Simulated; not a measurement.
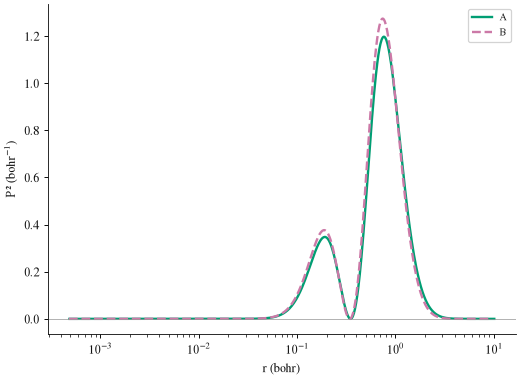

Two nuclei with the same 102 electrons, [Rn] 5f14 7s2, were computed: Lr⁺; Rf²⁺. Level of theory: scalar-relativistic Kohn-Sham, LDA (Slater exchange, Perdew-Wang correlation), spin-polarised, spherical densities, finite nucleus. Computed with the in-house radial solver.

The plot shows P² of the 5f up orbital in both runs (large components where relativistic).

> Assign A and B.

A is Lr⁺ (⟨r⟩ = 0.990 bohr, eigenvalue −20.0 eV); B is Rf²⁺ (⟨r⟩ = 0.937 bohr, eigenvalue −36.5 eV). The larger nuclear charge pulls the orbital in.

Of two timed runs behind this, the shorter took 12 s of wall time and the longer 13 s, on one thread (processor not recorded).
